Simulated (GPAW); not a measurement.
# Screening of a field by 1T-MnSe2 monolayer

Aim: the dipole that a field along the normal induces in 1T-MnSe2 monolayer.

Method: GPAW, PAW setups; layer in a repeated cell with vacuum, relaxation of atoms and in-plane cell, in the first sound run; inputs show where later runs differ, in GPAW 26.7.0.

### Step 1. Set-up

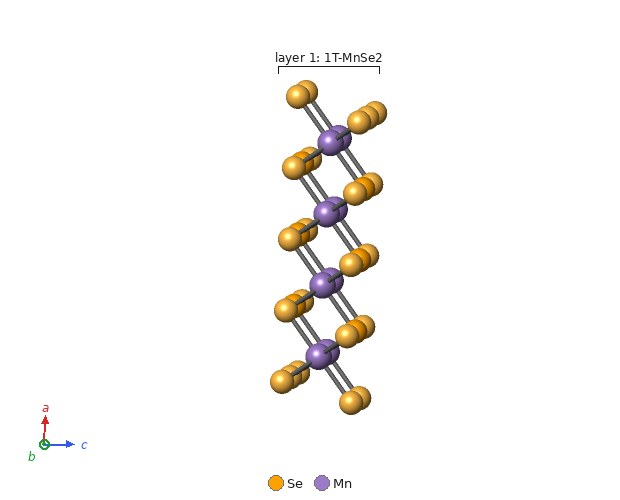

The cell as given, from the side, with the c axis across the page (selenium orange, manganese light purple). 3×1×1 cells are drawn. Some periodic images of atoms are drawn too.

The cell holds 3 atoms: 2 Se and 1 Mn. Cell: a = 3.490 Å, b = 3.490 Å, c = 18.861 Å, α = 90.0°, β = 90.0°, γ = 120.0°. Vacuum lies along c.

### Step 2. Relaxing the atoms

Forces are removed first; all later runs use this geometry.

run.py

```python
import json
import numpy as np
from ase import Atoms
from ase.filters import FrechetCellFilter
from ase.optimize import BFGS
from gpaw import GPAW, PW

slab = Atoms(
    ['Se', 'Mn', 'Se'],
    positions=[
        [1.74500, 1.00748, 8.00000],
        [0.00000, 0.00000, 9.43032],
        [-0.00000, 2.01495, 10.86063]],
    cell=[[3.49, 0.0, 0.0], [-1.745, 3.02243, 0.0], [0.0, 0.0, 18.8606]],
    pbc=[True, True, True],
    magmoms=[0.0, 4.0, 0.0])

slab.calc = GPAW(mode=PW(600), xc='PBE', kpts={'size': (9, 9, 1), 'gamma': True},
                 occupations={'name': 'fermi-dirac', 'width': 0.05}, nbands='160%',
                 convergence={'density': 1e-05}, maxiter=200,
                 symmetry={'tolerance': 1e-3}, txt='slab.txt')
result = {}
# The in-plane cell is free; stress needs a cell that repeats along all three vectors
path = []
opt = BFGS(FrechetCellFilter(slab, mask=[1, 1, 0, 0, 0, 1]), maxstep=0.2)
opt.attach(lambda: path.append((slab.get_potential_energy(), slab.positions.tolist(), slab.get_forces().tolist())))
result['relaxed'] = bool(opt.run(fmax=0.02, steps=45))
result['path'] = path
result['cell'] = slab.cell.tolist()
print('in-plane lattice', slab.cell.cellpar().round(4)[[0, 1, 5]])
energy = slab.get_potential_energy()
fermi = slab.calc.get_fermi_level()
v = slab.calc.get_electrostatic_potential().mean((0, 1)) - fermi
n = slab.calc.get_pseudo_density().mean((0, 1))
L = slab.cell[2, 2]
z = np.arange(len(v)) * L / len(v)
low, high = slab.positions[:, 2].min(), slab.positions[:, 2].max()
below, above = np.interp([low - 5.8, high + 5.8], z, v)
slopes = [np.interp(x, z, np.gradient(v, z)) for x in (low - 5.8, high + 5.8)]
eps = np.array([[slab.calc.get_eigenvalues(k, s) for k in range(len(slab.calc.get_ibz_k_points()))]
                for s in range(slab.calc.get_number_of_spins())]) - fermi
top, bottom = eps[eps < 0].max(), eps[eps > 0].min()
dipole = slab.get_dipole_moment()[2]
print(f'energy {energy:.4f} eV, Fermi level {fermi:.4f} eV, dipole {dipole:.5f} e A')
print(f'potential 5.8 A off the faces, from the Fermi level: lower {below:.4f} eV, upper {above:.4f} eV')
print(f'slope of the potential there: lower {slopes[0]:.5f}, upper {slopes[1]:.5f} eV/A')
print(f'nearest levels on the mesh: {top:.4f} and {bottom:.4f} eV')
print('magnetic moment', round(slab.get_magnetic_moment(), 3))
result.update(energy=energy, fermi=fermi, dipole=dipole, below=below, above=above, slopes=slopes, edges=[top, bottom],
              z=z.tolist(), v=v.tolist(), n=n.tolist(), positions=slab.positions.tolist(),
              forces=slab.get_forces(apply_constraint=False).tolist(), moments=slab.get_magnetic_moments().tolist())
json.dump(result, open('result.json', 'w'))
```

Launch:

```
OMP_NUM_THREADS=1 OPENBLAS_NUM_THREADS=1 python run.py
```

What it wrote:

```text
Step          Energy          fmax
BFGS:    0      -18.111611        0.050251
BFGS:    1      -18.111678        0.043747
BFGS:    2      -18.111902        0.029457
BFGS:    3      -18.111923        0.026930
BFGS:    4      -18.112035        0.002798
in-plane lattice [  3.482   3.482 120.   ]
energy -18.1090 eV, Fermi level -1.5155 eV, dipole 0.00044 e A
potential 5.8 A off the faces, from the Fermi level: lower 5.0821 eV, upper 5.0808 eV
slope of the potential there: lower 0.00028, upper 0.00029 eV/A
nearest levels on the mesh: -0.0190 and 0.0981 eV
magnetic moment 2.808
```

Wall time 3.2 min (1 thread of INTEL XEON PLATINUM 8581C at 2.10GHz (Emerald Rapids), shared host); peak memory 0.41 GiB.

Numbers from this step:

- dipole along the normal: 4.44e-4 e·Å
- levels nearest the Fermi level on the mesh: -0.01898, 0.09811 eV from the Fermi level
- site moments: -0.05503, 2.836, -0.05503 μB
- sum of the site moments: 2.726 μB

The electrostatic potential energy of an electron (without an applied field's), less the Fermi level, planar mean by z:

```
z (Å)  electrostatic potential energy of an electron (without an applied field's), less the Fermi level, planar mean (eV)
    0                                                                                                                5.08
    2                                                                                                                5.08
    4                                                                                                                5.08
    6                                                                                                                4.95
    8                                                                                                               -18.1
   10                                                                                                               -5.52
   12                                                                                                                3.37
   14                                                                                                                5.07
   16                                                                                                                5.08
   18                                                                                                                5.08
```

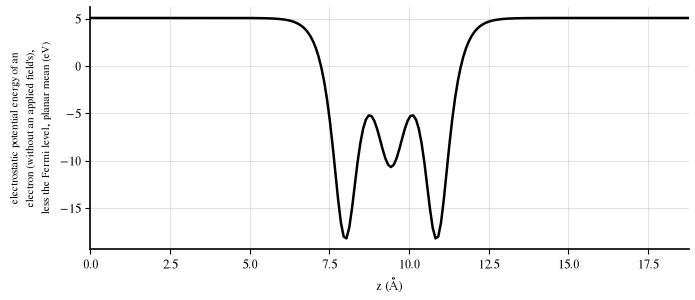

Electrostatic potential energy of an electron (without an applied field's), less the Fermi level, planar mean against z.

The pseudo valence density, planar mean oscillates, so the rows of the table below give means over windows of 2 Å about each position, cut where the curve ends. Its maxima inside the range that stand out by 2 % of the span (Å: e/Å³): 7.7: 0.337, 9.4: 1.75, 11.2: 0.337. Its minima: 8.0: 0.209, 10.8: 0.209.

Pseudo valence density, planar mean against z; means over each step:

```
z (Å)  pseudo valence density, planar mean (e/Å³)
    4                                      6.2e-5
    6                                      0.0214
    8                                       0.343
   10                                       0.788
   12                                       0.132
   14                                      7.5e-4
   16                                      2.5e-6
```

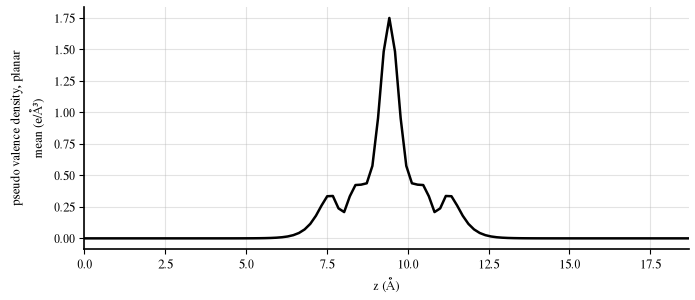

Pseudo valence density, planar mean against z.

Site moment by atom:

```
atom  site moment (μB)
 Se1             -0.06
 Mn2              2.84
 Se3             -0.06
```

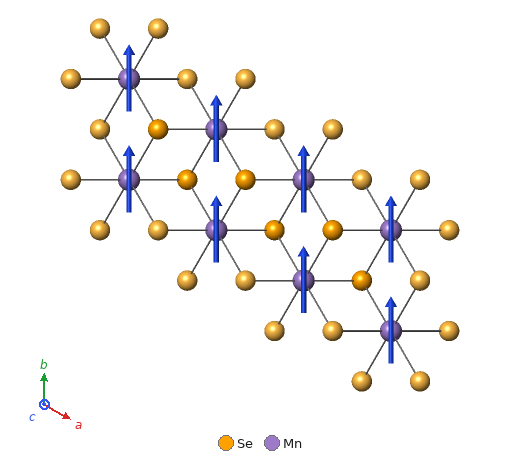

Site moment as arrows, the longest 2.84 μB. Up and down stand for the sign. Arrows give size and sign along the axis of quantisation, drawn up and down the page. 3×1×1 cells are drawn. Some periodic images of atoms are drawn too.

The relaxation lowered the energy of the cell by 7.0e-4 eV (energies extrapolated to zero smearing; the optimiser's log prints free energies). The largest force left on a free atom is 0.0028 eV/Å.

### Step 3. Plane waves, PBE

With the geometry fixed, the planar mean of the potential gives the vacuum level on each side.

This step: GPAW, PAW setups; slab in vacuum (GPAW 26.7.0).

run.py: that of step 2 with these lines changed.

```diff
@@ -3,4 +3,2 @@
 from ase import Atoms
-from ase.filters import FrechetCellFilter
-from ase.optimize import BFGS
 from gpaw import GPAW, PW
@@ -10,22 +8,15 @@
     positions=[
-        [1.74500, 1.00748, 8.00000],
-        [0.00000, 0.00000, 9.43032],
-        [-0.00000, 2.01495, 10.86063]],
-    cell=[[3.49, 0.0, 0.0], [-1.745, 3.02243, 0.0], [0.0, 0.0, 18.8606]],
-    pbc=[True, True, True],
+        [1.74100, 1.00517, 8.00000],
+        [-0.00000, -0.00000, 9.43866],
+        [-0.00000, 2.01033, 10.87732]],
+    cell=[[3.48199, 0.0, 0.0], [-1.741, 3.01549, 0.0], [0.0, 0.0, 18.8773]],
+    pbc=[True, True, False],
     magmoms=[0.0, 4.0, 0.0])
 
-slab.calc = GPAW(mode=PW(600), xc='PBE', kpts={'size': (9, 9, 1), 'gamma': True},
+slab.calc = GPAW(mode=PW(400), xc='PBE', kpts={'size': (9, 9, 1), 'gamma': True},
                  occupations={'name': 'fermi-dirac', 'width': 0.05}, nbands='160%',
                  convergence={'density': 1e-05}, maxiter=200,
+                 poissonsolver={'dipolelayer': 'xy'},
                  symmetry={'tolerance': 1e-3}, txt='slab.txt')
 result = {}
-# The in-plane cell is free; stress needs a cell that repeats along all three vectors
-path = []
-opt = BFGS(FrechetCellFilter(slab, mask=[1, 1, 0, 0, 0, 1]), maxstep=0.2)
-opt.attach(lambda: path.append((slab.get_potential_energy(), slab.positions.tolist(), slab.get_forces().tolist())))
-result['relaxed'] = bool(opt.run(fmax=0.02, steps=45))
-result['path'] = path
-result['cell'] = slab.cell.tolist()
-print('in-plane lattice', slab.cell.cellpar().round(4)[[0, 1, 5]])
 energy = slab.get_potential_energy()
```

What it wrote:

```text
energy -18.0782 eV, Fermi level -1.5196 eV, dipole 0.00032 e A
potential 5.8 A off the faces, from the Fermi level: lower 5.0845 eV, upper 5.0811 eV
slope of the potential there: lower -0.00002, upper 0.00002 eV/A
nearest levels on the mesh: -0.0190 and 0.0982 eV
magnetic moment 2.808
```

The job ended after 40 s (1 thread; peak memory 0.24 GiB).

Numbers from this step:

| Quantity | Value |
| --- | --- |
| dipole along the normal | 3.18e-4 e·Å |
| levels nearest the Fermi level on the mesh | -0.01900, 0.09823 eV from the Fermi level |
| upper work function | 5.081 eV |
| lower work function | 5.084 eV |
| site moments | -0.05499, 2.835, -0.05499 μB |
| sum of the site moments | 2.725 μB |

Table of electrostatic potential energy of an electron (without an applied field's), less the Fermi level, planar mean by z:

```
z (Å)  electrostatic potential energy of an electron (without an applied field's), less the Fermi level, planar mean (eV)
    0                                                                                                                5.08
    2                                                                                                                5.08
    4                                                                                                                5.08
    6                                                                                                                4.95
    8                                                                                                               -18.1
   10                                                                                                               -5.58
   12                                                                                                                3.32
   14                                                                                                                5.08
   16                                                                                                                5.08
   18                                                                                                                5.08
```

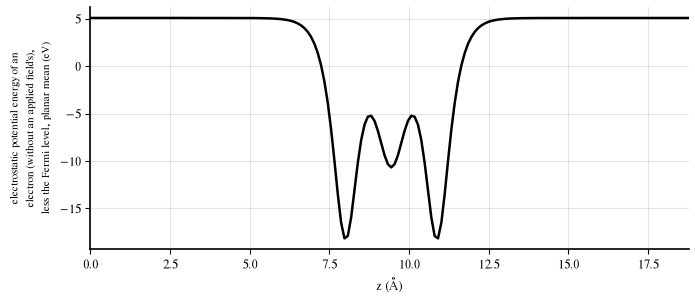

Electrostatic potential energy of an electron (without an applied field's), less the Fermi level, planar mean against z.

The pseudo valence density, planar mean oscillates, so the rows of the table below give means over windows of 1 Å about each position, cut where the curve ends. Its maxima inside the range that stand out by 2 % of the span (Å: e/Å³): 7.6: 0.343, 9.4: 1.75, 11.3: 0.343. Its minima: 8.0: 0.198, 10.9: 0.198.

The pseudo valence density, planar mean by z; means over each step:

```
z (Å)  pseudo valence density, planar mean (e/Å³)
    4                                      2.8e-5
    5                                      4.9e-4
    6                                     0.00910
    7                                       0.143
    8                                       0.312
    9                                       0.917
   10                                       0.776
   11                                       0.298
   12                                       0.109
   13                                     0.00662
   14                                      3.5e-4
   15                                      2.0e-5
```

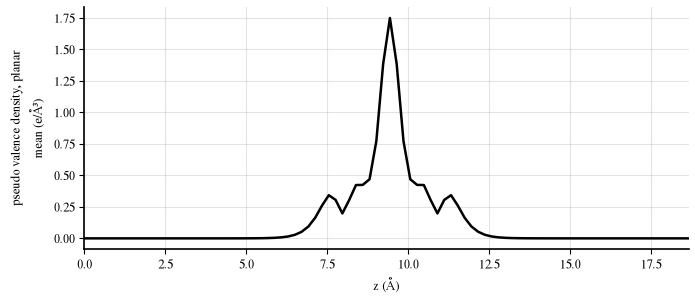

Pseudo valence density, planar mean, plotted against z.

The potential is flat to 1.7e-5 eV/Å where it is read, so the vacuum is wide enough.

### Step 4. In a field

A uniform field along the normal polarises the slab; the atoms stay fixed, so this is the electronic response alone.

run.py: that of step 3 with these lines changed.

```diff
@@ -4,2 +4,3 @@
 from gpaw import GPAW, PW
+from gpaw.external import ConstantElectricField
 
@@ -19,2 +20,3 @@
                  poissonsolver={'dipolelayer': 'xy'},
+                 external=ConstantElectricField(-0.2, [0, 0, 1]),
                  symmetry={'tolerance': 1e-3}, txt='slab.txt')
```

What it wrote:

```text
energy -18.0836 eV, Fermi level -1.5214 eV, dipole -0.06026 e A
potential 5.8 A off the faces, from the Fermi level: lower 4.5661 eV, upper 5.6050 eV
slope of the potential there: lower 0.00001, upper 0.00005 eV/A
nearest levels on the mesh: -0.0183 and 0.0973 eV
magnetic moment 2.808
```

It took 2.5 min on 1 thread; peak memory 0.35 GiB.

Numbers from this step:

- dipole along the normal: -0.06026 e·Å
- levels nearest the Fermi level on the mesh: -0.01833, 0.09731 eV from the Fermi level
- site moments: -0.05643, 2.835, -0.05362 μB
- potential below the slab, the applied field's own ramp left out: 4.566 eV from the Fermi level
- potential above the slab, the applied field's own ramp left out: 5.605 eV from the Fermi level

Table of electrostatic potential energy of an electron (without an applied field's), less the Fermi level, planar mean by z:

```
z (Å)  electrostatic potential energy of an electron (without an applied field's), less the Fermi level, planar mean (eV)
    0                                                                                                                5.09
    1                                                                                                                4.57
    2                                                                                                                4.57
    3                                                                                                                4.57
    4                                                                                                                4.57
    5                                                                                                                4.56
    6                                                                                                                4.45
    7                                                                                                                2.11
    8                                                                                                               -18.4
    9                                                                                                               -6.71
   10                                                                                                               -5.47
   11                                                                                                               -16.4
   12                                                                                                                3.78
   13                                                                                                                5.50
   14                                                                                                                5.60
   15                                                                                                                5.60
   16                                                                                                                5.60
   17                                                                                                                5.60
   18                                                                                                                5.60
```

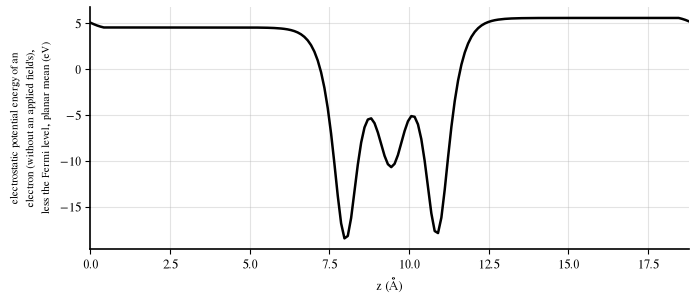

Electrostatic potential energy of an electron (without an applied field's), less the Fermi level, planar mean against z.

The dipole is now -0.0603 e Å, against 3.2e-4 in the run without a field.

### Step 5. Field on

run.py: that of step 4 with these lines changed.

```diff
@@ -20,3 +20,3 @@
                  poissonsolver={'dipolelayer': 'xy'},
-                 external=ConstantElectricField(-0.2, [0, 0, 1]),
+                 external=ConstantElectricField(-0.1, [0, 0, 1]),
                  symmetry={'tolerance': 1e-3}, txt='slab.txt')
```

What it wrote:

```text
energy -18.0791 eV, Fermi level -1.5200 eV, dipole -0.03012 e A
potential 5.8 A off the faces, from the Fermi level: lower 4.8237 eV, upper 5.3431 eV
slope of the potential there: lower -0.00000, upper 0.00004 eV/A
nearest levels on the mesh: -0.0183 and 0.0973 eV
magnetic moment 2.808
```

Elapsed: 2.4 min, on 1 thread; peak memory 0.35 GiB.

This step gave:

```yaml
dipole_along_the_normal: -0.03012 e·Å
levels_nearest_the_fermi_level_on_the_mesh: -0.01834, 0.09732 eV from the Fermi level
site_moments: -0.05572, 2.835, -0.05432 μB
potential_below_the_slab_the_applied_field_s_own_ramp_left_out: 4.824 eV from the Fermi level
potential_above_the_slab_the_applied_field_s_own_ramp_left_out: 5.343 eV from the Fermi level
```

Table of electrostatic potential energy of an electron (without an applied field's), less the Fermi level, planar mean by z:

```
z (Å)  electrostatic potential energy of an electron (without an applied field's), less the Fermi level, planar mean (eV)
    0                                                                                                                5.08
    2                                                                                                                4.82
    4                                                                                                                4.82
    6                                                                                                                4.70
    8                                                                                                               -18.2
   10                                                                                                               -5.53
   12                                                                                                                3.55
   14                                                                                                                5.34
   16                                                                                                                5.34
   18                                                                                                                5.34
```

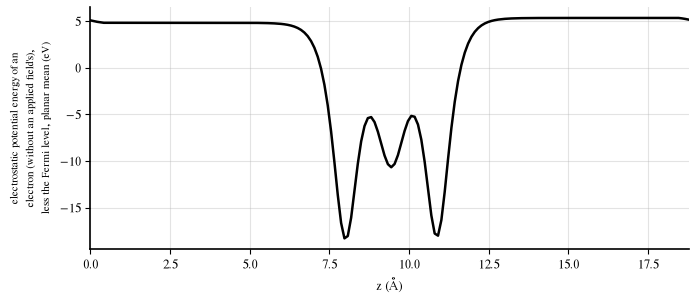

Electrostatic potential energy of an electron (without an applied field's), less the Fermi level, planar mean, plotted against z.

The dipole is now -0.0301 e Å, against 3.2e-4 in the run without a field.

(Part 1 of 2 ends here.)

[Logs are printed without paths, hosts, clocks, repeated set-up lines and the standing remarks that a program may print on its own settings, such as how far it seeks lower states.]

[Hosts, paths, dates, database ids (printed as entryN), source tags and the programs' standing remarks are cut or masked in the printed files.]
